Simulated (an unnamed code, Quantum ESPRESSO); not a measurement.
# honeycomb ZnO, 1 layer: response to a perpendicular field, part 4 of 5

Wanted: polarisability and gap of honeycomb ZnO, 1 layer against a perpendicular field.

Quantum ESPRESSO 7.5; plane-wave DFT, PBE, GBRV ultrasoft pseudopotentials; geometry and cross-check by the unnamed code with PAW datasets.

So far. Step 6 (Self-consistent run: field 0.1 V/Å): The dipole goes from 0.0000 to 0.0114 e Å, 0.1141 e Å per V/Å. Step 7 (Potential by pp.x): The slope in the vacuum is 0.100 eV/Å for an applied 0.10 V/Å, as it should be.

### Step 8. SCF with pw.x: field 0.2 V/Å

f2.in

```
&control
  prefix = 'f2'
  outdir = './out'
  pseudo_dir = './pseudo'
  calculation = 'scf'
  tprnfor = .true.
  tefield = .true.
  dipfield = .true.
/
&system
  ibrav = 0
  nat = 2
  ntyp = 2
  ecutwfc = 40
  ecutrho = 200
  occupations = 'smearing'
  smearing = 'fd'
  degauss = 0.004
  edir = 3
  emaxpos = 0.97
  eopreg = 0.04
  eamp = 0.00388938
/
&electrons
  conv_thr = 1e-09
  mixing_beta = 0.4
  electron_maxstep = 120
  mixing_mode = 'plain'
  startingpot = 'file'
/
ATOMIC_SPECIES
  O   15.9990  o_pbe_v1.2.uspp.F.UPF
  Zn  65.3800  zn_pbe_v1.uspp.F.UPF
CELL_PARAMETERS angstrom
  3.27765613452329 -0.00000000000000 0.00000000000000
  -1.63882806726165 2.83853347736708 0.00000000000000
  0.00000000000000 0.00000000000000 17.00000000000000
ATOMIC_POSITIONS crystal
  O   0.666666666667 0.333333333333 0.499999958694
  Zn  0.333333333333 0.666666666667 0.500000041306
K_POINTS automatic
  12 12 1 0 0 0
```

Started as:

```sh
> cp -r out/f0.save out/f2.save
> OMP_NUM_THREADS=1 mpirun -n 4 pw.x -nk 4 -in f2.in > f2.out
```

Log:

```text
[banner, memory and clock lines left out]
Program PWSCF v.7.5 starts
[...]
number of electrons       =        26.00
     number of Kohn-Sham states=           17
     kinetic-energy cutoff     =      40.0000  Ry
     charge density cutoff     =     200.0000  Ry
[...]
number of k points=    74  Fermi-Dirac smearing, width (Ry)=  0.0040
[...]
Dense  grid:    50821 G-vectors     FFT dimensions: (  27,  27, 150)
[...]
The initial density is read from file :
[...]
negative rho (up, down):  5.248E-04 0.000E+00
[...]
Starting wfcs are   17 randomized atomic wfcs
[...]
negative rho (up, down):  5.232E-04 0.000E+00
[...]
estimated scf accuracy    <       0.00094621 Ry
[...]
negative rho (up, down):  5.234E-04 0.000E+00
[...]
estimated scf accuracy    <       0.00002696 Ry
[...]
negative rho (up, down):  5.235E-04 0.000E+00
[...]
estimated scf accuracy    <       0.00000089 Ry
[...]
negative rho (up, down):  5.236E-04 0.000E+00
[...]
estimated scf accuracy    <       0.00000014 Ry
[...]
negative rho (up, down):  5.236E-04 0.000E+00
[...]
estimated scf accuracy    <       0.00000002 Ry
[...]
negative rho (up, down):  5.236E-04 0.000E+00
[...]
estimated scf accuracy    <          2.5E-09 Ry
[...]
negative rho (up, down):  5.236E-04 0.000E+00
[...]
estimated scf accuracy    <          1.4E-09 Ry
[...]
negative rho (up, down):  5.236E-04 0.000E+00
[...]
Computed dipole along edir(3) :
        Dipole                0.0432 Ry au,          0.1098 Debye
        Dipole field          0.0005 Ry au,
        E field amplitude [Ha a.u.]:  3.8894E-03
        Potential amp.        0.2085 Ry
        Total length         30.8403 bohr
[...]
the Fermi energy is    -2.2146 ev
!    total energy              =    -493.88290751 Ry
     estimated scf accuracy    <          1.2E-11 Ry
     smearing contrib. (-TS)   =      -0.00000000 Ry
     internal energy E=F+TS    =    -493.88290751 Ry
[...]
one-electron contribution =   -1543.68897706 Ry
     hartree contribution      =     771.19164288 Ry
     xc contribution           =     -49.52683246 Ry
     ewald contribution        =     328.14157307 Ry
     electric field correction =      -0.00031394 Ry
     convergence has been achieved in   8 iterations
     negative rho (up, down):  5.236E-04 0.000E+00
[...]
Total force =     0.003534     Total SCF correction =     0.000017
[...]
```

Read from the output:

* free energy: -6719.6193 eV
* Fermi energy: -2.215 eV
* dipole along the normal: 0.02286 e·Å
* valence top, on the run's zero: -3.086 eV
* conduction bottom, on the run's zero: -1.397 eV
* gap by band count: 1.689 eV

The dipole goes from 0.0000 to 0.0229 e Å, 0.1143 e Å per V/Å.

### Step 9. Electrostatic potential

f2.pot.in

```
&inputpp
  prefix = 'f2'
  outdir = './out'
  filplot = 'f2.pot.dat'
  plot_num = 11
/
```

Started as:

```sh
> OMP_NUM_THREADS=1 mpirun -n 4 pp.x -in f2.pot.in > f2.pot.out
```

Numbers from this step:

| Item | Value |
| --- | --- |
| slope of the potential above | 0.2000 eV/Å |
| upper vacuum line continued to the top atoms, over the valence top | 4.994 eV |
| slope of the potential below | 0.2000 eV/Å |
| lower vacuum line continued to the bottom atoms, over the valence top | 5.438 eV |

The slope in the vacuum is 0.200 eV/Å for an applied 0.20 V/Å, as it should be.

### Step 10. Bands along a path: field 0.2 V/Å

f2.bands.in

```
&control
  prefix = 'f2.bands'
  outdir = './out'
  pseudo_dir = './pseudo'
  calculation = 'bands'
  tefield = .true.
  dipfield = .true.
/
&system
  ibrav = 0
  nat = 2
  ntyp = 2
  ecutwfc = 40
  ecutrho = 200
  occupations = 'smearing'
  smearing = 'fd'
  degauss = 0.004
  edir = 3
  emaxpos = 0.97
  eopreg = 0.04
  eamp = 0.00388938
  nbnd = 19
/
&electrons
  conv_thr = 1e-07
  mixing_beta = 0.4
  electron_maxstep = 120
  mixing_mode = 'local-TF'
/
ATOMIC_SPECIES
  O   15.9990  o_pbe_v1.2.uspp.F.UPF
  Zn  65.3800  zn_pbe_v1.uspp.F.UPF
CELL_PARAMETERS angstrom
  3.27765613452329 -0.00000000000000 0.00000000000000
  -1.63882806726165 2.83853347736708 0.00000000000000
  0.00000000000000 0.00000000000000 17.00000000000000
ATOMIC_POSITIONS crystal
  O   0.666666666667 0.333333333333 0.499999958694
  Zn  0.333333333333 0.666666666667 0.500000041306
K_POINTS crystal_b
4
  0.0000000000 0.0000000000 0.0000000000 14
  0.5000000000 0.0000000000 0.0000000000 14
  0.3333333333 0.3333333333 0.0000000000 14
  0.0000000000 0.0000000000 0.0000000000 1
```

Started as:

```sh
> cp -r out/f2.save out/f2.bands.save
> cp out/f2.xml out/f2.bands.xml
> OMP_NUM_THREADS=1 mpirun -n 4 pw.x -nk 4 -in f2.bands.in > f2.bands.out
```

Log:

```text
[banner, memory and clock lines left out]
Program PWSCF v.7.5 starts
[citation notice left out]

[...]
bravais-lattice index     =            0
     lattice parameter (alat)  =       6.1939  a.u.
     unit-cell volume          =    1067.3404 (a.u.)^3
     number of atoms/cell      =            2
     number of atomic types    =            2
     number of electrons       =        26.00
     number of Kohn-Sham states=           19
     kinetic-energy cutoff     =      40.0000  Ry
     charge density cutoff     =     200.0000  Ry
     Exchange-correlation= SLA  PW   PBE  PBE
                           (   1   4   3   4   0   0   0)

[...]
PseudoPot. # 1 for O  read from file:
     ./pseudo/o_pbe_v1.2.uspp.F.UPF
     Pseudo is Ultrasoft + core correction, Zval =  6.0
     Generated by new atomic code, or converted to UPF format
     Using radial grid of  737 points,  5 beta functions with:
                l(1) =   0
                l(2) =   0
                l(3) =   1
                l(4) =   1
                l(5) =   2
     Q(r) pseudized with  8 coefficients,  rinner =    0.900   0.900   0.900
                                                       0.900   0.900

     PseudoPot. # 2 for Zn read from file:
     ./pseudo/zn_pbe_v1.uspp.F.UPF
     Pseudo is Ultrasoft, Zval = 20.0
     Generated by new atomic code, or converted to UPF format
     Using radial grid of  943 points,  6 beta functions with:
                l(1) =   0
                l(2) =   0
                l(3) =   1
                l(4) =   1
                l(5) =   2
                l(6) =   2
     Q(r) pseudized with  8 coefficients,  rinner =    1.100   1.100   1.100
                                                       1.100   1.100

     atomic species   valence    mass     pseudopotential
     O                 6.00    15.99900     O ( 1.00)
     Zn               20.00    65.38000     Zn( 1.00)

     No symmetry found

[...]
number of k points=    43  Fermi-Dirac smearing, width (Ry)=  0.0040
[...]
Dense  grid:    50821 G-vectors     FFT dimensions: (  27,  27, 150)

     Smooth grid:    36573 G-vectors     FFT dimensions: (  25,  25, 135)

     The potential is recalculated from file :
     ./out/f2.bands.save/charge-density

     negative rho (up, down):  5.236E-04 0.000E+00

     Adding external electric field

     Computed dipole along edir(3) :
        Dipole                0.0432 Ry au,          0.1098 Debye
        Dipole field          0.0005 Ry au,

        E field amplitude [Ha a.u.]:  3.8894E-03
        Potential amp.        0.2085 Ry
        Total length         30.8403 bohr

     Starting wfcs are   17 randomized atomic wfcs +    2 random wfcs

     Band Structure Calculation
     Davidson diagonalization with overlap

     ethr =  3.85E-10,  avg # of iterations = 34.6

     End of band structure calculation

          k = 0.0000 0.0000 0.0000 (  4613 PWs)   bands (ev):

  -126.8605 -81.1985 -80.9741 -80.9741 -20.5270  -9.2563  -9.2563  -7.8325
    -7.8214  -7.8214  -5.6131  -3.0864  -3.0864  -1.3971   0.9604   1.5867
     2.6236   3.1373   5.0386

          k = 0.0357 0.0206 0.0000 (  4579 PWs)   bands (ev):

  -126.8605 -81.1985 -80.9741 -80.9741 -20.5211  -9.2588  -9.2477  -7.8322
    -7.8304  -7.8219  -5.5908  -3.1719  -3.1087  -1.3130   0.9831   1.6044
     2.6500   3.1570   5.0642

[...]
```

Band numbers count within the set of bands kept for display. The electronic bands at the labelled points (eV, zero at the highest filled level of the SCF mesh; v1 is the highest filled band, c1 the lowest empty one):

```csv
point,v4,v3,v2,v1,c1,c2,c3,c4
Γ,-4.73,-2.53,0.00,0.00,1.69,4.05,4.67,5.71
M,-4.60,-3.74,-1.87,-0.90,6.07,6.26,7.74,8.69
K,-4.15,-3.74,-3.64,-0.72,6.82,7.33,8.93,9.62
Γ,-4.73,-2.53,0.00,0.00,1.69,4.05,4.67,5.71
```

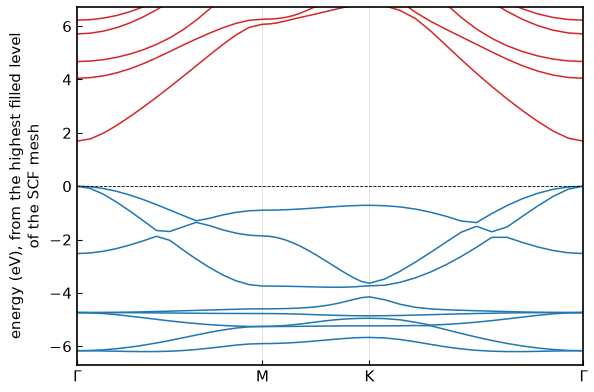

Electronic bands along the path; lines of filled and empty bands in two colours.

Upper empty bands that drop with the field can be states of the vacuum, held by the sawtooth; they depend on the cell's width.

Along this path the valence top lies at Γ and the conduction bottom at Γ.

### Step 11. Ground state: field 0.4 V/Å

f3.in, as its differences from the input of step 8:

```diff
@@ -1,3 +1,3 @@
 &control
-  prefix = 'f2'
+  prefix = 'f3'
   outdir = './out'
@@ -21,3 +21,3 @@
   eopreg = 0.04
-  eamp = 0.00388938
+  eamp = 0.00777876
 /
```

Started as:

```sh
> cp -r out/f0.save out/f3.save
> OMP_NUM_THREADS=1 mpirun -n 4 pw.x -nk 4 -in f3.in > f3.out
```

Log:

```text
[banner, memory and clock lines left out]
Program PWSCF v.7.5 starts
[...]
number of electrons       =        26.00
     number of Kohn-Sham states=           17
     kinetic-energy cutoff     =      40.0000  Ry
     charge density cutoff     =     200.0000  Ry
[...]
number of k points=    74  Fermi-Dirac smearing, width (Ry)=  0.0040
[...]
Dense  grid:    50821 G-vectors     FFT dimensions: (  27,  27, 150)
[...]
The initial density is read from file :
[...]
negative rho (up, down):  5.248E-04 0.000E+00
[...]
Starting wfcs are   17 randomized atomic wfcs
[...]
negative rho (up, down):  5.182E-04 0.000E+00
[...]
estimated scf accuracy    <       0.00382036 Ry
[...]
negative rho (up, down):  5.191E-04 0.000E+00
[...]
estimated scf accuracy    <       0.00012540 Ry
[...]
negative rho (up, down):  5.193E-04 0.000E+00
[...]
estimated scf accuracy    <       0.00000397 Ry
[...]
negative rho (up, down):  5.200E-04 0.000E+00
[...]
estimated scf accuracy    <       0.00000091 Ry
[...]
negative rho (up, down):  5.201E-04 0.000E+00
[...]
estimated scf accuracy    <       0.00000004 Ry
[...]
negative rho (up, down):  5.203E-04 0.000E+00
[...]
estimated scf accuracy    <          7.1E-09 Ry
[...]
negative rho (up, down):  5.203E-04 0.000E+00
[...]
estimated scf accuracy    <          2.8E-09 Ry
[...]
negative rho (up, down):  5.203E-04 0.000E+00
[...]
Computed dipole along edir(3) :
        Dipole                0.0865 Ry au,          0.2198 Debye
        Dipole field          0.0010 Ry au,
        E field amplitude [Ha a.u.]:  7.7788E-03
        Potential amp.        0.4170 Ry
        Total length         30.8403 bohr
[...]
the Fermi energy is    -2.2002 ev
!    total energy              =    -493.88341170 Ry
     estimated scf accuracy    <          5.1E-11 Ry
     smearing contrib. (-TS)   =      -0.00000000 Ry
     internal energy E=F+TS    =    -493.88341170 Ry
[...]
one-electron contribution =   -1543.67746550 Ry
     hartree contribution      =     771.18025577 Ry
     xc contribution           =     -49.52651763 Ry
     ewald contribution        =     328.14157307 Ry
     electric field correction =      -0.00125741 Ry
     convergence has been achieved in   8 iterations
     negative rho (up, down):  5.203E-04 0.000E+00
[...]
Total force =     0.007074     Total SCF correction =     0.000075
[...]
```

Numbers from this step:

* free energy: -6719.6261 eV
* Fermi energy: -2.200 eV
* dipole along the normal: 0.04576 e·Å
* valence top, on the run's zero: -3.063 eV
* conduction bottom, on the run's zero: -1.390 eV
* gap by band count: 1.673 eV

The dipole goes from 0.0000 to 0.0458 e Å, 0.1144 e Å per V/Å.

### Step 12. Potential by pp.x

f3.pot.in

```
&inputpp
  prefix = 'f3'
  outdir = './out'
  filplot = 'f3.pot.dat'
  plot_num = 11
/
```

Started as:

```sh
> OMP_NUM_THREADS=1 mpirun -n 4 pp.x -in f3.pot.in > f3.pot.out
```

This step gave:

* slope of the potential above: 0.4000 eV/Å
* upper vacuum line continued to the top atoms, over the valence top: 4.779 eV
* slope of the potential below: 0.3999 eV/Å
* lower vacuum line continued to the bottom atoms, over the valence top: 5.669 eV

The slope in the vacuum is 0.400 eV/Å for an applied 0.40 V/Å, as it should be.

Each curve counts from the valence top of its own run.

The runs together. The potential energy by z:

```csv
z (Å),potential at 0 V/Å (eV),potential at 0.1 V/Å (eV),potential at 0.2 V/Å (eV),potential at 0.4 V/Å (eV)
0,5.21,4.84,4.48,3.75
2,5.21,4.68,4.14,3.07
4,5.21,4.88,4.54,3.87
6,5.19,5.05,4.91,4.64
8,-4.56,-4.56,-4.57,-4.58
10,4.79,4.84,4.90,5.00
12,5.21,5.45,5.69,6.18
14,5.21,5.65,6.09,6.98
16,5.21,5.85,6.49,7.78
```

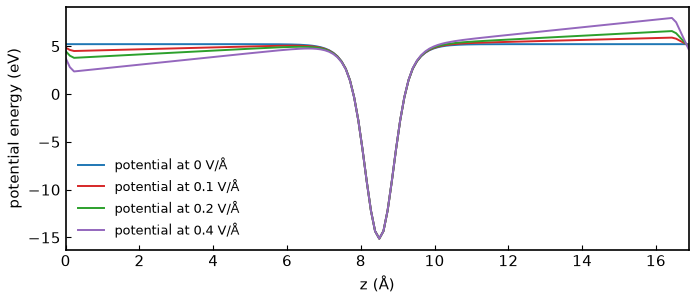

Potential energy against z.

### Step 13. Band structure: field 0.4 V/Å

f3.bands.in, as its differences from the input of step 10:

```diff
@@ -1,3 +1,3 @@
 &control
-  prefix = 'f2.bands'
+  prefix = 'f3.bands'
   outdir = './out'
@@ -20,3 +20,3 @@
   eopreg = 0.04
-  eamp = 0.00388938
+  eamp = 0.00777876
   nbnd = 19
```

Started as:

```sh
> cp -r out/f3.save out/f3.bands.save
> cp out/f3.xml out/f3.bands.xml
> OMP_NUM_THREADS=1 mpirun -n 4 pw.x -nk 4 -in f3.bands.in > f3.bands.out
```

Log:

```text
[banner, memory and clock lines left out]
Program PWSCF v.7.5 starts
[citation notice left out]

[...]
bravais-lattice index     =            0
     lattice parameter (alat)  =       6.1939  a.u.
     unit-cell volume          =    1067.3404 (a.u.)^3
     number of atoms/cell      =            2
     number of atomic types    =            2
     number of electrons       =        26.00
     number of Kohn-Sham states=           19
     kinetic-energy cutoff     =      40.0000  Ry
     charge density cutoff     =     200.0000  Ry
     Exchange-correlation= SLA  PW   PBE  PBE
                           (   1   4   3   4   0   0   0)

[...]
PseudoPot. # 1 for O  read from file:
     ./pseudo/o_pbe_v1.2.uspp.F.UPF
     Pseudo is Ultrasoft + core correction, Zval =  6.0
     Generated by new atomic code, or converted to UPF format
     Using radial grid of  737 points,  5 beta functions with:
                l(1) =   0
                l(2) =   0
                l(3) =   1
                l(4) =   1
                l(5) =   2
     Q(r) pseudized with  8 coefficients,  rinner =    0.900   0.900   0.900
                                                       0.900   0.900

     PseudoPot. # 2 for Zn read from file:
     ./pseudo/zn_pbe_v1.uspp.F.UPF
     Pseudo is Ultrasoft, Zval = 20.0
     Generated by new atomic code, or converted to UPF format
     Using radial grid of  943 points,  6 beta functions with:
                l(1) =   0
                l(2) =   0
                l(3) =   1
                l(4) =   1
                l(5) =   2
                l(6) =   2
     Q(r) pseudized with  8 coefficients,  rinner =    1.100   1.100   1.100
                                                       1.100   1.100

     atomic species   valence    mass     pseudopotential
     O                 6.00    15.99900     O ( 1.00)
     Zn               20.00    65.38000     Zn( 1.00)

     No symmetry found

[...]
number of k points=    43  Fermi-Dirac smearing, width (Ry)=  0.0040
[...]
Dense  grid:    50821 G-vectors     FFT dimensions: (  27,  27, 150)

     Smooth grid:    36573 G-vectors     FFT dimensions: (  25,  25, 135)

     The potential is recalculated from file :
     ./out/f3.bands.save/charge-density

     negative rho (up, down):  5.203E-04 0.000E+00

     Adding external electric field

     Computed dipole along edir(3) :
        Dipole                0.0865 Ry au,          0.2198 Debye
        Dipole field          0.0010 Ry au,

        E field amplitude [Ha a.u.]:  7.7788E-03
        Potential amp.        0.4170 Ry
        Total length         30.8403 bohr

     Starting wfcs are   17 randomized atomic wfcs +    2 random wfcs

     Band Structure Calculation
     Davidson diagonalization with overlap

     ethr =  3.85E-10,  avg # of iterations = 33.4

     End of band structure calculation

          k = 0.0000 0.0000 0.0000 (  4613 PWs)   bands (ev):

  -126.8369 -81.1748 -80.9505 -80.9505 -20.5041  -9.2329  -9.2329  -7.8090
    -7.7976  -7.7976  -5.5910  -3.0633  -3.0633  -1.3903   0.2032   1.3364
     2.5442   3.4128   5.1105

          k = 0.0357 0.0206 0.0000 (  4579 PWs)   bands (ev):

  -126.8369 -81.1748 -80.9506 -80.9505 -20.4982  -9.2354  -9.2243  -7.8093
    -7.8061  -7.7982  -5.5687  -3.1489  -3.0857  -1.3070   0.2278   1.3559
     2.5639   3.4370   5.1317

[...]
```

Band numbers count within the set of bands kept for display. Electronic bands along the path, in eV, zero at the highest filled level of the SCF mesh; v1 is the highest filled band, c1 the lowest empty one:

```csv
point,v4,v3,v2,v1,c1,c2,c3,c4
Γ,-4.73,-2.53,0.00,0.00,1.67,3.27,4.40,5.61
M,-4.60,-3.74,-1.87,-0.90,6.01,6.28,7.64,7.94
K,-4.15,-3.74,-3.64,-0.72,6.78,7.36,8.81,9.32
Γ,-4.73,-2.53,0.00,0.00,1.67,3.27,4.40,5.61
```

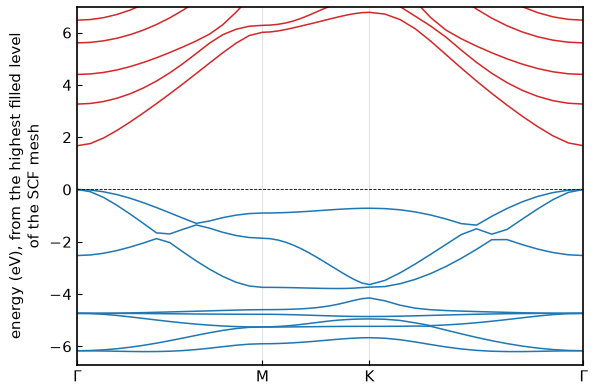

Electronic bands along the path; lines of filled and empty bands in two colours.

Upper empty bands that drop with the field can be states of the vacuum, held by the sawtooth; they depend on the cell's width.

Along this path the valence top lies at Γ and the conduction bottom at Γ.

### Step 14. Density by pp.x

The density shows how far the electrons spill into the vacuum.

f0.rho.in

```
&inputpp
  prefix = 'f0'
  outdir = './out'
  filplot = 'f0.rho.dat'
  plot_num = 0
/
```

Started as:

```sh
> OMP_NUM_THREADS=1 mpirun -n 4 pp.x -in f0.rho.in > f0.rho.out
```

Log:

```text
[banner, memory and clock lines left out]
Program POST-PROC v.7.5 starts

          URL

     ./out/f0.save/

     IMPORTANT: XC functional enforced from input :
     Exchange-correlation= PBE
                           (   1   4   3   4   0   0   0)
     Any further DFT definition will be discarded
     Please, verify this is what you really want

     negative rho (up, down):  5.248E-04 0.000E+00

     Adding external electric field

     Computed dipole along edir(3) :
        Dipole                0.0000 Ry au,          0.0000 Debye
        Dipole field          0.0000 Ry au,

        Potential amp.       -0.0000 Ry
        Total length         30.8403 bohr

     Calling punch_plot, plot_num =   0
     Writing data to file  f0.rho.dat
     Message from routine chdens:
     namelist plot not found or invalid, exiting
```

Read from the output:

- electrons by integration: 26.00 e

Mean over planes. Table of valence density, planar mean by z:

```csv
z (Å),"valence density, planar mean (e/Å³)"
5,5.5e-5
6,0.00103
7,0.0214
8,0.788
9,0.788
10,0.0214
11,0.00103
12,5.5e-5
```

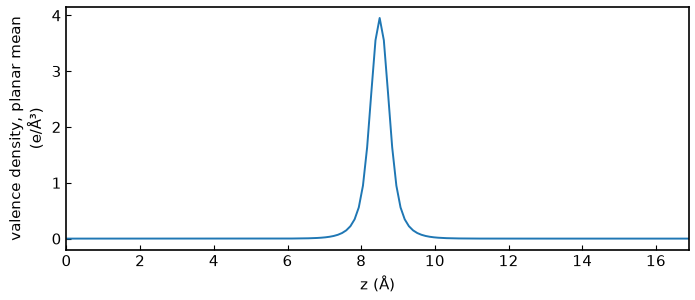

Valence density, planar mean, plotted against z.

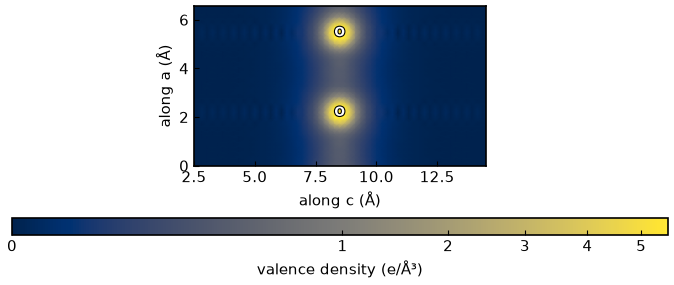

Valence density in the ca plane at fractional y = 0.333, with atoms of O within 0.2 Å of it. It is the smooth field of the valence electrons, not physical close to the nuclei. The colour scale is stretched toward low values. The far vacuum is left out of the map.

The density integrates to 26.000 electrons, as the 26 of the input ask.

### Step 15. Density by pp.x

f2.rho.in

```
&inputpp
  prefix = 'f2'
  outdir = './out'
  filplot = 'f2.rho.dat'
  plot_num = 0
/
```

Started as:

```sh
> OMP_NUM_THREADS=1 mpirun -n 4 pp.x -in f2.rho.in > f2.rho.out
```

(Part 4 of 5 ends here.)

[Logs are printed without paths, hosts, clocks, repeated set-up lines and the standing remarks that a program may print on its own settings, such as how far it seeks lower states.]

[Hosts, paths, dates, database ids (printed as entryN), source tags and the programs' standing remarks are cut or masked in the printed files.]

[Maps of the electrostatic potential energy from the unnamed code leave out the sawtooth potential of an applied field or a dipole correction, so their vacuum need not be flat; planar profiles and work functions include it.]
